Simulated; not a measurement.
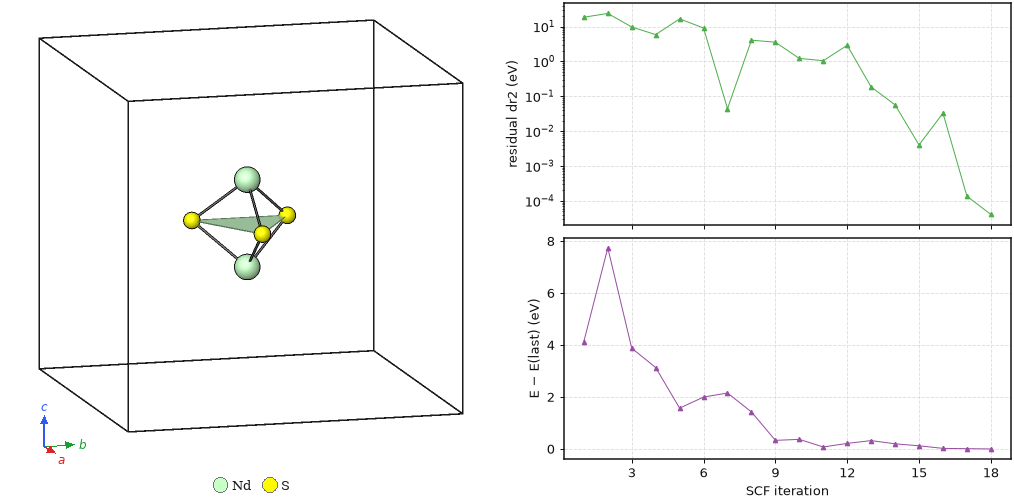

Beside the plot: the structure.

The plot shows the SCF iterations of a calculation: density residual dr2, Harris–Foulkes energy less its last value.

Program: an electronic-structure code.

```
crystal:
  lattice:
    - [12.11, 0.0, 0.0]
    - [0.0, 12.59, 0.0]
    - [0.0, 0.0, 12.23]
  atoms:
    - { symbol: Nd, position: [0.45723947, 0.50011279, 0.63200491], spin: 3.0, spin_axis: [0.0, 0.0, 1.0] }
    - { symbol: Nd, position: [0.45723947, 0.50011279, 0.36794767], spin: 3.0, spin_axis: [0.0, 0.0, 1.0] }
    - { symbol: S, position: [0.62852931, 0.50011358, 0.49997629] }
    - { symbol: S, position: [0.37159372, 0.64279825, 0.49997629] }
    - { symbol: S, position: [0.37159455, 0.35742653, 0.49997629] }
basis:
  ecutwfc: 420
  ecutrho_ratio: 4
kpoints:
  mp_grid: { grid: [1, 1, 1] }
hamiltonian:
  xc: pbe
  hubbard: { sites: [{ species: Nd, l: f, u_eff: 5.0 }] }
scf:
  occupations: { method: gaussian, width: 0.01 }
output:
  forces: true
  eigenvalues: true
  populations: true
  hubbard: { sites: [{ species: Nd, l: f }] }
magnetization:
  noncollinear: true
  spin_orbit: true
```

Run as:
```bash
dft run input.yaml --threads 2 --pin off --max-ram 5120MiB --backend cpu --events-out ev --progress --plain --runs-dir out
```

Did the calculation converge?

It was still iterating, at step 18, when the time limit ended it. The residual is still falling at the last step (down to 4 × 10⁻⁵). The program keeps the magnetisation out of the quasi-Newton mixer until iteration 14 and then restarts the mixer with it.

What is the residual at the start and at the end?

It starts near 20 and ends near 4 × 10⁻⁵ eV.

Run time: the run behind this (5 atoms in its input) was stopped at its time limit after 3.9 min of wall time on 2 threads of Arm Neoverse V2, with a peak memory of 3.3 GiB. The host was shared with other jobs. The program was a development build.
